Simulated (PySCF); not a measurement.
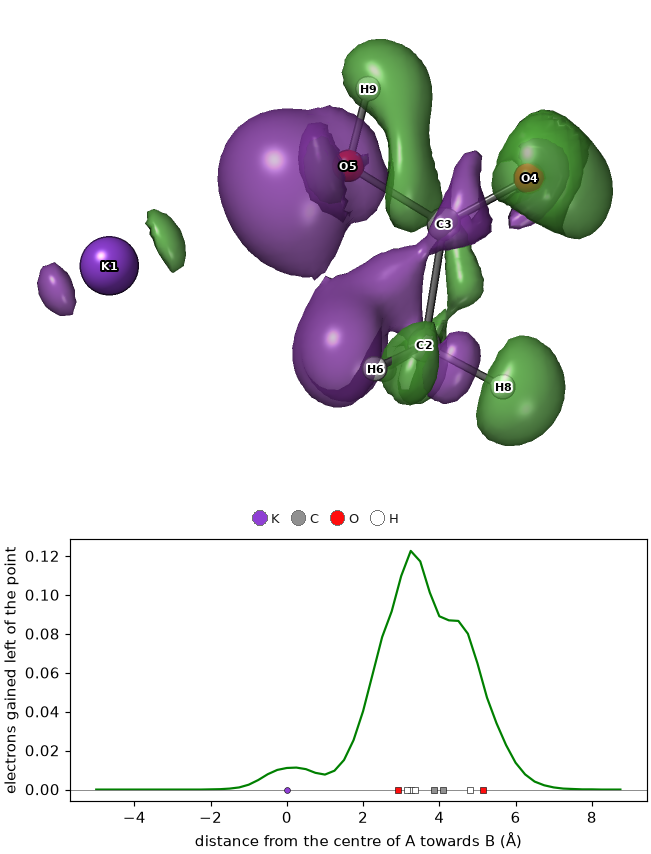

*C₂H₄KO₂, charge +1, SMILES `[K+].CC(=O)O`. Density of the complex less the densities of the two fragments at the same geometry, ±0.006 e/Å³ (purple: gain, green: loss). Fragment A: K(+1) (atom 1); fragment B: H4C2O2. Below: the charge-displacement curve along the line of centres (A on the left).*

Computed with PySCF, PBE/def2-SVPD, geometry: GFN2-xTB. GFN2-xTB bond lengths at metals and heavier atoms can be off by up to 0.1 Å and shapes distorted, which carries into these values.

Input script:

```python
import numpy as np
from pyscf import gto, scf, dft
from pyscf.scf import atom_ks, atom_hf
from scipy.linalg import block_diag
from pyscf.dispersion import dftd3

def solve(mol, dm0=None, hcore=None):
    mf = (dft.UKS if mol.spin else dft.RKS)(mol, xc='pbe')
    mf.grids.level = 3
    mf = mf.density_fit(auxbasis='def2-universal-jkfit')
    mf.conv_tol, mf.max_cycle = 1e-8, 80
    if hcore is not None:
        mf.get_hcore = lambda *args: hcore
    mf.kernel(dm0)
    if not mf.converged:
        mf = mf.newton().run(mf.mo_coeff, mf.mo_occ, max_cycle=30)
    assert mf.converged, 'SCF not converged'
    return mf

mol = gto.M(atom='''
K     -2.50046     0.01068     0.00077
C      1.22143    -1.38585    -0.00103
C      1.62285     0.05818     0.00120
O      2.72764     0.49923     0.00326
O      0.54227     0.89819    -0.00326
H      0.58517    -1.60324     0.85955
H      0.69544    -1.62264    -0.92772
H      2.11611    -1.99953     0.05802
H      0.88706     1.80919    -0.00556
''', basis='def2-svpd', charge=1, spin=0, verbose=4)
mol_a = gto.M(atom='''
K     -2.50046     0.01068     0.00077
ghost-C      1.22143    -1.38585    -0.00103
ghost-C      1.62285     0.05818     0.00120
ghost-O      2.72764     0.49923     0.00326
ghost-O      0.54227     0.89819    -0.00326
ghost-H      0.58517    -1.60324     0.85955
ghost-H      0.69544    -1.62264    -0.92772
ghost-H      2.11611    -1.99953     0.05802
ghost-H      0.88706     1.80919    -0.00556
''', basis='def2-svpd', charge=1, spin=0, verbose=4)
mol_b = gto.M(atom='''
ghost-K     -2.50046     0.01068     0.00077
C      1.22143    -1.38585    -0.00103
C      1.62285     0.05818     0.00120
O      2.72764     0.49923     0.00326
O      0.54227     0.89819    -0.00326
H      0.58517    -1.60324     0.85955
H      0.69544    -1.62264    -0.92772
H      2.11611    -1.99953     0.05802
H      0.88706     1.80919    -0.00556
''', basis='def2-svpd', charge=0, spin=0, verbose=4)
ab, a, b = solve(mol), solve(mol_a), solve(mol_b)
e_int = ab.e_tot - a.e_tot - b.e_tot
print('counterpoise-corrected interaction energy / kcal/mol', e_int * 627.5095)
def disp(atoms, charge):
    m = gto.M(atom=atoms, charge=charge, basis='sto-3g', spin=None, unit='Bohr', verbose=0)
    return dftd3.DFTD3Dispersion(m, xc='pbe', version='d3bj').get_dispersion()['energy']
e_disp = disp(mol._atom, mol.charge) - disp(mol._atom[:1], mol_a.charge) - disp(mol._atom[1:], mol_b.charge)
print('D3(BJ) part / kcal/mol', e_disp * 627.5095)
# spherically averaged free atoms, for the promolecule
atm = atom_ks.get_atm_nrks(mol, xc='pbe')
pro = block_diag(*[(atm[a[0]][2] * atm[a[0]][3]) @ atm[a[0]][2].T for a in mol._atom])
np.savez('result.npz', e_int=e_int, e_disp=e_disp, dm_a=a.make_rdm1(), dm_b=b.make_rdm1(), c=ab.mo_coeff, occ=ab.mo_occ, eps=ab.mo_energy, pro=pro, d=[f.dip_moment(verbose=0) for f in (ab, a, b)])
```

Run with:

```sh
OMP_NUM_THREADS=1 python input.py
```

The run took 48 s on 1 thread of Arm Neoverse V1, on a shared host, peak memory 0.53 GiB.

Partitions, critical points and surface values were worked out afterwards from this run's density.

> Which way does charge flow?

Hirshfeld charges show 0.024 e passing from B to A. By Hirshfeld charges, electrons gather most on O5 (−0.044 e) and leave O4 most (+0.049 e); 0.17 e is displaced in all.

> What is the interaction energy, and which contacts carry it?

The counterpoise-corrected interaction energy of the frozen fragments is −6.5 kcal/mol without dispersion correction and −7.7 kcal/mol with D3(BJ). D3 uses neutral-atom coefficients and tends to overbind metal cations. The pair geometry is semi-empirical, not a minimum at this level. Contacts: K1···O5, 3.17 Å, ρ = 0.006 a.u. The pose is a local one from a semi-empirical search, not shown to be the most stable.
